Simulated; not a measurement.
**CH₇AlN₂O: molecular dynamics (part 1 of 5)**

CH₇AlN₂O, computed with RKS B3LYP-D4/6-31G.

It belongs to a series of runs on one base structure; here: dynamics from the start.

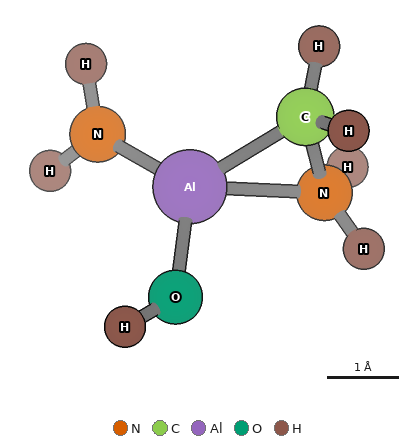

Fig. 1: The input geometry (ball-and-stick view, seen at a tilt). Sticks mark near contacts. Bond lengths as drawn: Al–C 1.96 Å, Al–N 1.81 to 2.03 Å, Al–O 1.75 Å, C–H 1.09 Å, C–N 1.58 Å, H–N 1.01 to 1.02 Å and H–O 0.96 Å.

**Input file**
```yaml
crystal:
  periodic: [false, false, false]
  atoms:
    - { symbol: "N", position_ang: [-1.453956, 0.137083, -0.174656] }
    - { symbol: C, position_ang: [-0.809683, 0.081747, 1.261611] }
    - { symbol: Al, position_ang: [0.575668, 0.161365, -0.122279] }
    - { symbol: "N", position_ang: [1.523641, -1.305506, -0.578153] }
    - { symbol: O, position_ang: [0.95454, 1.731914, -0.783459] }
    - { symbol: H, position_ang: [-1.913042, 1.015128, -0.400258] }
    - { symbol: H, position_ang: [-2.033092, -0.657704, -0.426351] }
    - { symbol: H, position_ang: [-1.087448, -0.849982, 1.755294] }
    - { symbol: H, position_ang: [-1.120013, 0.941273, 1.855087] }
    - { symbol: H, position_ang: [1.972542, -1.447025, -1.473245] }
    - { symbol: H, position_ang: [1.694574, -2.07807, 0.051524] }
    - { symbol: H, position_ang: [1.773369, 2.214578, -0.931213] }
basis:
  gaussian: { orbitals: "6-31G" }
hamiltonian:
  xc: b3lyp
  dispersion: d4
md:
  timestep: 0.5
  n_steps: 500
  ensemble: nvt_langevin
  temperature: 50.0
  initial_velocities: maxwell_boltzmann
  seed: 425367
  friction: 0.01
scf:
  lower_state_search: "off"
```

Run as:
```bash
dft run input.yaml --threads 1 --pin off --max-ram 2048MiB --backend cpu --events-out ev --progress --plain --runs-dir out
```

**What the program printed**
```
Engine: dft, aarch64-unknown-linux-gnu
Functional definition: B3LYP
  parameter a0 = 0.2
  parameter ax = 0.72
  parameter ac = 0.81
  exchange = (1 - a0 - ax)*slater_x + ax*b88_x + a0*exact_x
  correlation = (1 - ac)*vwn_rpa_c + ac*lyp_c
these checks for a lower state are left out or cut short: stability, starts, cluster_reference, orbital_swaps, neighbouring_geometries, increment
904 factors; integrals over basis functions are off by at most 1.7e-4 eV
mean field evaluation 1: about -12758.9547 eV, gradient 9.1e1 eV
mean field evaluation 2: about -12735.9389 eV, gradient 1.3e2 eV
mean field evaluation 4: about -12775.1511 eV, gradient 7.3e0 eV
mean field evaluation 8: about -12775.2882 eV, gradient 4.6e-2 eV
mean field evaluation 16: about -12775.2882 eV, gradient 2.3e-6 eV
mean field -12775.28822424 eV, -469.4831828396 hartree, gradient 2.3e-6 eV, S^2 0.000000; 0 other end points of the search recorded, 0 dependent functions left out
the calculation of the forces begins
reference -12775.28849199 eV, -469.4831926792 hartree; 24, 24 occupied and 39, 39 virtual orbitals, 904 factors
md step     0: t =     0.00 fs  T =    45.8 K  F+E_penalty+E_count = -12775.63675627 eV  E_kin = 0.071093 eV  (14 SCF iters)
these checks for a lower state are left out or cut short: stability, starts, cluster_reference, orbital_swaps, neighbouring_geometries, increment
904 factors; integrals over basis functions are off by at most 1.7e-4 eV
mean field -12775.28707486 eV, -469.4831406007 hartree, gradient 2.8e-6 eV, S^2 0.000000; 0 other end points of the search recorded, 0 dependent functions left out
the calculation of the forces begins
reference -12775.28734267 eV, -469.4831504424 hartree; 24, 24 occupied and 39, 39 virtual orbitals, 904 factors
md step     1: t =     0.50 fs  T =    46.2 K  F+E_penalty+E_count = -12775.63558787 eV  E_kin = 0.071703 eV  (13 SCF iters)
[... from here on the SCF iterations and repeated set-up lines of each step are left out, up to the last step ...]
md step     2: t =     1.00 fs  T =    43.4 K  F+E_penalty+E_count = -12775.63244827 eV  E_kin = 0.067355 eV  (13 SCF iters)
md step     3: t =     1.50 fs  T =    40.8 K  F+E_penalty+E_count = -12775.62836489 eV  E_kin = 0.063296 eV  (13 SCF iters)
md step     4: t =     2.00 fs  T =    37.4 K  F+E_penalty+E_count = -12775.62428613 eV  E_kin = 0.057985 eV  (13 SCF iters)
md step     5: t =     2.50 fs  T =    36.2 K  F+E_penalty+E_count = -12775.62083942 eV  E_kin = 0.056137 eV  (13 SCF iters)
md step     6: t =     3.00 fs  T =    35.3 K  F+E_penalty+E_count = -12775.61884237 eV  E_kin = 0.054732 eV  (13 SCF iters)
md step     7: t =     3.50 fs  T =    33.7 K  F+E_penalty+E_count = -12775.61816894 eV  E_kin = 0.052315 eV  (13 SCF iters)
md step     8: t =     4.00 fs  T =    34.4 K  F+E_penalty+E_count = -12775.61791753 eV  E_kin = 0.053331 eV  (13 SCF iters)
md step     9: t =     4.50 fs  T =    33.8 K  F+E_penalty+E_count = -12775.61700154 eV  E_kin = 0.052488 eV  (13 SCF iters)
md step    10: t =     5.00 fs  T =    33.2 K  F+E_penalty+E_count = -12775.61451762 eV  E_kin = 0.051439 eV  (13 SCF iters)
md step    11: t =     5.50 fs  T =    29.5 K  F+E_penalty+E_count = -12775.61053641 eV  E_kin = 0.045739 eV  (13 SCF iters)
md step    12: t =     6.00 fs  T =    27.1 K  F+E_penalty+E_count = -12775.60594728 eV  E_kin = 0.042080 eV  (13 SCF iters)
md step    13: t =     6.50 fs  T =    22.3 K  F+E_penalty+E_count = -12775.60194127 eV  E_kin = 0.034664 eV  (13 SCF iters)
md step    14: t =     7.00 fs  T =    19.4 K  F+E_penalty+E_count = -12775.59926431 eV  E_kin = 0.030129 eV  (14 SCF iters)
md step    15: t =     7.50 fs  T =    21.4 K  F+E_penalty+E_count = -12775.59843601 eV  E_kin = 0.033132 eV  (13 SCF iters)
md step    16: t =     8.00 fs  T =    22.7 K  F+E_penalty+E_count = -12775.59936956 eV  E_kin = 0.035166 eV  (13 SCF iters)
md step    17: t =     8.50 fs  T =    23.9 K  F+E_penalty+E_count = -12775.60127905 eV  E_kin = 0.037144 eV  (13 SCF iters)
md step    18: t =     9.00 fs  T =    25.7 K  F+E_penalty+E_count = -12775.60349879 eV  E_kin = 0.039933 eV  (13 SCF iters)
md step    19: t =     9.50 fs  T =    28.9 K  F+E_penalty+E_count = -12775.60561769 eV  E_kin = 0.044803 eV  (13 SCF iters)
md step    20: t =    10.00 fs  T =    30.0 K  F+E_penalty+E_count = -12775.60687779 eV  E_kin = 0.046555 eV  (13 SCF iters)
md step    21: t =    10.50 fs  T =    30.7 K  F+E_penalty+E_count = -12775.60691105 eV  E_kin = 0.047623 eV  (13 SCF iters)
md step    22: t =    11.00 fs  T =    31.8 K  F+E_penalty+E_count = -12775.60622554 eV  E_kin = 0.049354 eV  (13 SCF iters)
md step    23: t =    11.50 fs  T =    30.6 K  F+E_penalty+E_count = -12775.60535922 eV  E_kin = 0.047423 eV  (13 SCF iters)
md step    24: t =    12.00 fs  T =    31.1 K  F+E_penalty+E_count = -12775.60512239 eV  E_kin = 0.048248 eV  (13 SCF iters)
md step    25: t =    12.50 fs  T =    31.4 K  F+E_penalty+E_count = -12775.60589799 eV  E_kin = 0.048763 eV  (13 SCF iters)
md step    26: t =    13.00 fs  T =    33.1 K  F+E_penalty+E_count = -12775.60730947 eV  E_kin = 0.051350 eV  (13 SCF iters)
md step    27: t =    13.50 fs  T =    35.6 K  F+E_penalty+E_count = -12775.60882209 eV  E_kin = 0.055285 eV  (13 SCF iters)
md step    28: t =    14.00 fs  T =    35.8 K  F+E_penalty+E_count = -12775.60978188 eV  E_kin = 0.055552 eV  (13 SCF iters)
md step    29: t =    14.50 fs  T =    33.5 K  F+E_penalty+E_count = -12775.60976914 eV  E_kin = 0.052036 eV  (13 SCF iters)
md step    30: t =    15.00 fs  T =    34.7 K  F+E_penalty+E_count = -12775.60864437 eV  E_kin = 0.053845 eV  (13 SCF iters)
md step    31: t =    15.50 fs  T =    30.2 K  F+E_penalty+E_count = -12775.60594064 eV  E_kin = 0.046919 eV  (13 SCF iters)
md step    32: t =    16.00 fs  T =    26.3 K  F+E_penalty+E_count = -12775.60201395 eV  E_kin = 0.040746 eV  (13 SCF iters)
md step    33: t =    16.50 fs  T =    25.4 K  F+E_penalty+E_count = -12775.59777092 eV  E_kin = 0.039442 eV  (13 SCF iters)
md step    34: t =    17.00 fs  T =    22.1 K  F+E_penalty+E_count = -12775.59403350 eV  E_kin = 0.034316 eV  (13 SCF iters)
md step    35: t =    17.50 fs  T =    20.1 K  F+E_penalty+E_count = -12775.59118767 eV  E_kin = 0.031231 eV  (13 SCF iters)
md step    36: t =    18.00 fs  T =    19.6 K  F+E_penalty+E_count = -12775.58933867 eV  E_kin = 0.030451 eV  (13 SCF iters)
md step    37: t =    18.50 fs  T =    20.0 K  F+E_penalty+E_count = -12775.58832237 eV  E_kin = 0.031076 eV  (13 SCF iters)
md step    38: t =    19.00 fs  T =    20.6 K  F+E_penalty+E_count = -12775.58767230 eV  E_kin = 0.031930 eV  (13 SCF iters)
md step    39: t =    19.50 fs  T =    20.4 K  F+E_penalty+E_count = -12775.58708767 eV  E_kin = 0.031712 eV  (13 SCF iters)
md step    40: t =    20.00 fs  T =    19.4 K  F+E_penalty+E_count = -12775.58621545 eV  E_kin = 0.030109 eV  (13 SCF iters)
md step    41: t =    20.50 fs  T =    17.9 K  F+E_penalty+E_count = -12775.58538631 eV  E_kin = 0.027702 eV  (13 SCF iters)
md step    42: t =    21.00 fs  T =    18.0 K  F+E_penalty+E_count = -12775.58554678 eV  E_kin = 0.027950 eV  (13 SCF iters)
md step    43: t =    21.50 fs  T =    17.9 K  F+E_penalty+E_count = -12775.58677586 eV  E_kin = 0.027715 eV  (13 SCF iters)
md step    44: t =    22.00 fs  T =    18.3 K  F+E_penalty+E_count = -12775.58858303 eV  E_kin = 0.028369 eV  (13 SCF iters)
md step    45: t =    22.50 fs  T =    21.5 K  F+E_penalty+E_count = -12775.59094456 eV  E_kin = 0.033329 eV  (13 SCF iters)
md step    46: t =    23.00 fs  T =    23.6 K  F+E_penalty+E_count = -12775.59382440 eV  E_kin = 0.036616 eV  (13 SCF iters)
md step    47: t =    23.50 fs  T =    25.5 K  F+E_penalty+E_count = -12775.59704093 eV  E_kin = 0.039496 eV  (13 SCF iters)
md step    48: t =    24.00 fs  T =    29.1 K  F+E_penalty+E_count = -12775.60052774 eV  E_kin = 0.045157 eV  (13 SCF iters)
md step    49: t =    24.50 fs  T =    31.6 K  F+E_penalty+E_count = -12775.60382132 eV  E_kin = 0.049041 eV  (13 SCF iters)
md step    50: t =    25.00 fs  T =    33.6 K  F+E_penalty+E_count = -12775.60666422 eV  E_kin = 0.052138 eV  (13 SCF iters)
md step    51: t =    25.50 fs  T =    35.5 K  F+E_penalty+E_count = -12775.60919751 eV  E_kin = 0.055124 eV  (13 SCF iters)
md step    52: t =    26.00 fs  T =    36.0 K  F+E_penalty+E_count = -12775.61126985 eV  E_kin = 0.055780 eV  (13 SCF iters)
md step    53: t =    26.50 fs  T =    36.9 K  F+E_penalty+E_count = -12775.61282461 eV  E_kin = 0.057174 eV  (13 SCF iters)
md step    54: t =    27.00 fs  T =    37.3 K  F+E_penalty+E_count = -12775.61387371 eV  E_kin = 0.057782 eV  (13 SCF iters)
md step    55: t =    27.50 fs  T =    38.6 K  F+E_penalty+E_count = -12775.61418706 eV  E_kin = 0.059824 eV  (13 SCF iters)
md step    56: t =    28.00 fs  T =    37.5 K  F+E_penalty+E_count = -12775.61373819 eV  E_kin = 0.058150 eV  (13 SCF iters)
md step    57: t =    28.50 fs  T =    37.1 K  F+E_penalty+E_count = -12775.61262008 eV  E_kin = 0.057501 eV  (13 SCF iters)
md step    58: t =    29.00 fs  T =    35.3 K  F+E_penalty+E_count = -12775.61087735 eV  E_kin = 0.054799 eV  (13 SCF iters)
md step    59: t =    29.50 fs  T =    33.7 K  F+E_penalty+E_count = -12775.60875456 eV  E_kin = 0.052280 eV  (13 SCF iters)
md step    60: t =    30.00 fs  T =    31.8 K  F+E_penalty+E_count = -12775.60630045 eV  E_kin = 0.049333 eV  (13 SCF iters)
md step    61: t =    30.50 fs  T =    30.6 K  F+E_penalty+E_count = -12775.60407441 eV  E_kin = 0.047448 eV  (13 SCF iters)
md step    62: t =    31.00 fs  T =    29.1 K  F+E_penalty+E_count = -12775.60222999 eV  E_kin = 0.045105 eV  (13 SCF iters)
md step    63: t =    31.50 fs  T =    28.0 K  F+E_penalty+E_count = -12775.60033557 eV  E_kin = 0.043445 eV  (13 SCF iters)
md step    64: t =    32.00 fs  T =    24.7 K  F+E_penalty+E_count = -12775.59824028 eV  E_kin = 0.038248 eV  (13 SCF iters)
md step    65: t =    32.50 fs  T =    22.4 K  F+E_penalty+E_count = -12775.59655125 eV  E_kin = 0.034674 eV  (13 SCF iters)
md step    66: t =    33.00 fs  T =    22.7 K  F+E_penalty+E_count = -12775.59599998 eV  E_kin = 0.035157 eV  (13 SCF iters)
md step    67: t =    33.50 fs  T =    23.0 K  F+E_penalty+E_count = -12775.59698968 eV  E_kin = 0.035599 eV  (13 SCF iters)
md step    68: t =    34.00 fs  T =    24.5 K  F+E_penalty+E_count = -12775.59885880 eV  E_kin = 0.037964 eV  (13 SCF iters)
md step    69: t =    34.50 fs  T =    26.3 K  F+E_penalty+E_count = -12775.60076564 eV  E_kin = 0.040722 eV  (13 SCF iters)
md step    70: t =    35.00 fs  T =    28.8 K  F+E_penalty+E_count = -12775.60296373 eV  E_kin = 0.044660 eV  (13 SCF iters)
md step    71: t =    35.50 fs  T =    28.9 K  F+E_penalty+E_count = -12775.60546106 eV  E_kin = 0.044900 eV  (13 SCF iters)
md step    72: t =    36.00 fs  T =    30.5 K  F+E_penalty+E_count = -12775.60771958 eV  E_kin = 0.047271 eV  (13 SCF iters)
md step    73: t =    36.50 fs  T =    30.5 K  F+E_penalty+E_count = -12775.60939016 eV  E_kin = 0.047384 eV  (13 SCF iters)
md step    74: t =    37.00 fs  T =    30.5 K  F+E_penalty+E_count = -12775.61030686 eV  E_kin = 0.047310 eV  (14 SCF iters)
md step    75: t =    37.50 fs  T =    29.7 K  F+E_penalty+E_count = -12775.61031853 eV  E_kin = 0.046010 eV  (13 SCF iters)
md step    76: t =    38.00 fs  T =    28.5 K  F+E_penalty+E_count = -12775.60954132 eV  E_kin = 0.044214 eV  (13 SCF iters)
md step    77: t =    38.50 fs  T =    27.3 K  F+E_penalty+E_count = -12775.60868975 eV  E_kin = 0.042350 eV  (13 SCF iters)
md step    78: t =    39.00 fs  T =    26.8 K  F+E_penalty+E_count = -12775.60830706 eV  E_kin = 0.041614 eV  (13 SCF iters)
md step    79: t =    39.50 fs  T =    26.5 K  F+E_penalty+E_count = -12775.60865279 eV  E_kin = 0.041078 eV  (13 SCF iters)
md step    80: t =    40.00 fs  T =    26.0 K  F+E_penalty+E_count = -12775.60975446 eV  E_kin = 0.040299 eV  (13 SCF iters)
md step    81: t =    40.50 fs  T =    25.1 K  F+E_penalty+E_count = -12775.61085202 eV  E_kin = 0.038881 eV  (13 SCF iters)
md step    82: t =    41.00 fs  T =    24.4 K  F+E_penalty+E_count = -12775.61095917 eV  E_kin = 0.037882 eV  (13 SCF iters)
md step    83: t =    41.50 fs  T =    24.7 K  F+E_penalty+E_count = -12775.60914740 eV  E_kin = 0.038387 eV  (14 SCF iters)
md step    84: t =    42.00 fs  T =    20.9 K  F+E_penalty+E_count = -12775.60558174 eV  E_kin = 0.032436 eV  (13 SCF iters)
md step    85: t =    42.50 fs  T =    20.8 K  F+E_penalty+E_count = -12775.60128165 eV  E_kin = 0.032219 eV  (13 SCF iters)
md step    86: t =    43.00 fs  T =    18.3 K  F+E_penalty+E_count = -12775.59792435 eV  E_kin = 0.028382 eV  (13 SCF iters)
md step    87: t =    43.50 fs  T =    17.4 K  F+E_penalty+E_count = -12775.59697325 eV  E_kin = 0.026965 eV  (13 SCF iters)
md step    88: t =    44.00 fs  T =    18.5 K  F+E_penalty+E_count = -12775.59829602 eV  E_kin = 0.028759 eV  (14 SCF iters)
md step    89: t =    44.50 fs  T =    21.5 K  F+E_penalty+E_count = -12775.60121026 eV  E_kin = 0.033281 eV  (13 SCF iters)
md step    90: t =    45.00 fs  T =    23.9 K  F+E_penalty+E_count = -12775.60417218 eV  E_kin = 0.036997 eV  (13 SCF iters)
md step    91: t =    45.50 fs  T =    26.6 K  F+E_penalty+E_count = -12775.60622236 eV  E_kin = 0.041249 eV  (14 SCF iters)
md step    92: t =    46.00 fs  T =    28.0 K  F+E_penalty+E_count = -12775.60691554 eV  E_kin = 0.043498 eV  (14 SCF iters)
md step    93: t =    46.50 fs  T =    27.2 K  F+E_penalty+E_count = -12775.60600071 eV  E_kin = 0.042128 eV  (14 SCF iters)
md step    94: t =    47.00 fs  T =    25.0 K  F+E_penalty+E_count = -12775.60394731 eV  E_kin = 0.038749 eV  (13 SCF iters)
md step    95: t =    47.50 fs  T =    23.4 K  F+E_penalty+E_count = -12775.60186291 eV  E_kin = 0.036274 eV  (13 SCF iters)
md step    96: t =    48.00 fs  T =    22.9 K  F+E_penalty+E_count = -12775.60083252 eV  E_kin = 0.035589 eV  (13 SCF iters)
md step    97: t =    48.50 fs  T =    24.3 K  F+E_penalty+E_count = -12775.60168219 eV  E_kin = 0.037673 eV  (13 SCF iters)
md step    98: t =    49.00 fs  T =    27.5 K  F+E_penalty+E_count = -12775.60410256 eV  E_kin = 0.042614 eV  (13 SCF iters)
md step    99: t =    49.50 fs  T =    28.5 K  F+E_penalty+E_count = -12775.60710075 eV  E_kin = 0.044220 eV  (13 SCF iters)
md step   100: t =    50.00 fs  T =    29.4 K  F+E_penalty+E_count = -12775.60969563 eV  E_kin = 0.045597 eV  (13 SCF iters)
md step   101: t =    50.50 fs  T =    30.4 K  F+E_penalty+E_count = -12775.61125639 eV  E_kin = 0.047148 eV  (13 SCF iters)
md step   102: t =    51.00 fs  T =    32.6 K  F+E_penalty+E_count = -12775.61168905 eV  E_kin = 0.050490 eV  (13 SCF iters)
md step   103: t =    51.50 fs  T =    33.7 K  F+E_penalty+E_count = -12775.61124706 eV  E_kin = 0.052274 eV  (14 SCF iters)
md step   104: t =    52.00 fs  T =    35.1 K  F+E_penalty+E_count = -12775.61069883 eV  E_kin = 0.054463 eV  (13 SCF iters)
md step   105: t =    52.50 fs  T =    34.6 K  F+E_penalty+E_count = -12775.61040371 eV  E_kin = 0.053654 eV  (13 SCF iters)
md step   106: t =    53.00 fs  T =    34.7 K  F+E_penalty+E_count = -12775.61053384 eV  E_kin = 0.053881 eV  (13 SCF iters)
md step   107: t =    53.50 fs  T =    34.5 K  F+E_penalty+E_count = -12775.61106028 eV  E_kin = 0.053458 eV  (13 SCF iters)
md step   108: t =    54.00 fs  T =    35.2 K  F+E_penalty+E_count = -12775.61222143 eV  E_kin = 0.054565 eV  (13 SCF iters)
md step   109: t =    54.50 fs  T =    35.3 K  F+E_penalty+E_count = -12775.61382954 eV  E_kin = 0.054816 eV  (13 SCF iters)
md step   110: t =    55.00 fs  T =    34.5 K  F+E_penalty+E_count = -12775.61477775 eV  E_kin = 0.053537 eV  (13 SCF iters)
md step   111: t =    55.50 fs  T =    35.4 K  F+E_penalty+E_count = -12775.61463825 eV  E_kin = 0.054884 eV  (13 SCF iters)
md step   112: t =    56.00 fs  T =    33.5 K  F+E_penalty+E_count = -12775.61336671 eV  E_kin = 0.051996 eV  (13 SCF iters)
md step   113: t =    56.50 fs  T =    31.2 K  F+E_penalty+E_count = -12775.61114624 eV  E_kin = 0.048439 eV  (13 SCF iters)
md step   114: t =    57.00 fs  T =    30.5 K  F+E_penalty+E_count = -12775.60860533 eV  E_kin = 0.047328 eV  (13 SCF iters)
md step   115: t =    57.50 fs  T =    29.5 K  F+E_penalty+E_count = -12775.60621851 eV  E_kin = 0.045702 eV  (13 SCF iters)
md step   116: t =    58.00 fs  T =    28.1 K  F+E_penalty+E_count = -12775.60420632 eV  E_kin = 0.043658 eV  (13 SCF iters)
md step   117: t =    58.50 fs  T =    26.2 K  F+E_penalty+E_count = -12775.60286157 eV  E_kin = 0.040576 eV  (13 SCF iters)
md step   118: t =    59.00 fs  T =    25.6 K  F+E_penalty+E_count = -12775.60246795 eV  E_kin = 0.039771 eV  (13 SCF iters)
md step   119: t =    59.50 fs  T =    27.0 K  F+E_penalty+E_count = -12775.60269777 eV  E_kin = 0.041884 eV  (13 SCF iters)
md step   120: t =    60.00 fs  T =    27.6 K  F+E_penalty+E_count = -12775.60275223 eV  E_kin = 0.042791 eV  (13 SCF iters)
md step   121: t =    60.50 fs  T =    26.4 K  F+E_penalty+E_count = -12775.60189567 eV  E_kin = 0.040951 eV  (13 SCF iters)
md step   122: t =    61.00 fs  T =    25.3 K  F+E_penalty+E_count = -12775.60061467 eV  E_kin = 0.039264 eV  (13 SCF iters)
md step   123: t =    61.50 fs  T =    23.6 K  F+E_penalty+E_count = -12775.59966992 eV  E_kin = 0.036644 eV  (13 SCF iters)
md step   124: t =    62.00 fs  T =    24.8 K  F+E_penalty+E_count = -12775.59923430 eV  E_kin = 0.038516 eV  (13 SCF iters)
md step   125: t =    62.50 fs  T =    22.7 K  F+E_penalty+E_count = -12775.59867460 eV  E_kin = 0.035177 eV  (13 SCF iters)
md step   126: t =    63.00 fs  T =    22.0 K  F+E_penalty+E_count = -12775.59759088 eV  E_kin = 0.034113 eV  (13 SCF iters)
md step   127: t =    63.50 fs  T =    20.7 K  F+E_penalty+E_count = -12775.59628011 eV  E_kin = 0.032127 eV  (13 SCF iters)
md step   128: t =    64.00 fs  T =    20.2 K  F+E_penalty+E_count = -12775.59504855 eV  E_kin = 0.031349 eV  (13 SCF iters)
md step   129: t =    64.50 fs  T =    19.0 K  F+E_penalty+E_count = -12775.59432521 eV  E_kin = 0.029516 eV  (13 SCF iters)
md step   130: t =    65.00 fs  T =    18.1 K  F+E_penalty+E_count = -12775.59435102 eV  E_kin = 0.028138 eV  (13 SCF iters)
md step   131: t =    65.50 fs  T =    20.2 K  F+E_penalty+E_count = -12775.59516685 eV  E_kin = 0.031318 eV  (13 SCF iters)
md step   132: t =    66.00 fs  T =    20.9 K  F+E_penalty+E_count = -12775.59631137 eV  E_kin = 0.032370 eV  (13 SCF iters)
md step   133: t =    66.50 fs  T =    20.2 K  F+E_penalty+E_count = -12775.59735778 eV  E_kin = 0.031257 eV  (13 SCF iters)
md step   134: t =    67.00 fs  T =    22.5 K  F+E_penalty+E_count = -12775.59837099 eV  E_kin = 0.034942 eV  (13 SCF iters)
md step   135: t =    67.50 fs  T =    21.7 K  F+E_penalty+E_count = -12775.59927998 eV  E_kin = 0.033650 eV  (13 SCF iters)
md step   136: t =    68.00 fs  T =    25.6 K  F+E_penalty+E_count = -12775.59976551 eV  E_kin = 0.039759 eV  (13 SCF iters)
md step   137: t =    68.50 fs  T =    25.3 K  F+E_penalty+E_count = -12775.59926148 eV  E_kin = 0.039167 eV  (13 SCF iters)
md step   138: t =    69.00 fs  T =    25.1 K  F+E_penalty+E_count = -12775.59884387 eV  E_kin = 0.038999 eV  (13 SCF iters)
md step   139: t =    69.50 fs  T =    28.2 K  F+E_penalty+E_count = -12775.59954476 eV  E_kin = 0.043795 eV  (13 SCF iters)
md step   140: t =    70.00 fs  T =    32.4 K  F+E_penalty+E_count = -12775.60145525 eV  E_kin = 0.050307 eV  (13 SCF iters)
md step   141: t =    70.50 fs  T =    34.8 K  F+E_penalty+E_count = -12775.60435604 eV  E_kin = 0.053903 eV  (14 SCF iters)
md step   142: t =    71.00 fs  T =    36.8 K  F+E_penalty+E_count = -12775.60826312 eV  E_kin = 0.057056 eV  (13 SCF iters)
md step   143: t =    71.50 fs  T =    37.9 K  F+E_penalty+E_count = -12775.61225948 eV  E_kin = 0.058803 eV  (13 SCF iters)
md step   144: t =    72.00 fs  T =    37.4 K  F+E_penalty+E_count = -12775.61455623 eV  E_kin = 0.057984 eV  (13 SCF iters)
md step   145: t =    72.50 fs  T =    38.2 K  F+E_penalty+E_count = -12775.61410217 eV  E_kin = 0.059314 eV  (13 SCF iters)
md step   146: t =    73.00 fs  T =    36.8 K  F+E_penalty+E_count = -12775.61077253 eV  E_kin = 0.057151 eV  (13 SCF iters)
md step   147: t =    73.50 fs  T =    34.9 K  F+E_penalty+E_count = -12775.60564581 eV  E_kin = 0.054182 eV  (13 SCF iters)
md step   148: t =    74.00 fs  T =    31.5 K  F+E_penalty+E_count = -12775.60051272 eV  E_kin = 0.048821 eV  (13 SCF iters)
```

Cost: the B3LYP-D4/6-31G dynamics run behind this (12 atoms in its input) took 22 min on one thread of Arm Neoverse V1, with a peak memory of 0.12 GiB. The host was shared, and the program was a development build.
